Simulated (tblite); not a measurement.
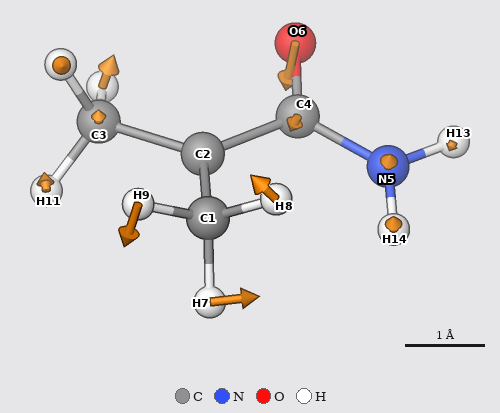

This is a relaxation of C₄H₈NO (multiplicity 2). The starting structure is drawn; orange arrows show the displacements, 2 times their true length. The two geometries are superimposed by the best rigid fit.

Style: ball-and-stick. Shown from a free direction.

Computed with GFN2-xTB geometry optimisation, gas phase in tblite 0.8.0. 

**What happened in the run?**

Over 74 geometry steps the energy falls by 2.38 kcal/mol. The largest move after the best rigid fit is that of the O atom, 0.41 Å. By element the largest moves are O 0.41 Å, H 0.35 Å, N 0.14 Å, C 0.13 Å. Among the contacts that change: C–C 1.476 → 1.439 Å, C–N 1.345 → 1.378 Å, H–N 1.017 → 1.004 Å, C–C 1.488 → 1.479 Å. Among the angles between lasting bonds that change: C–C–H 113.8° → 109.6°, C–N–H 124.2° → 121.1°, H–C–H 107.2° → 109.7°. Groups turn about C–C by about 20°. The run took 0.25 s on 1 thread of Arm Neoverse V2 (shared host).
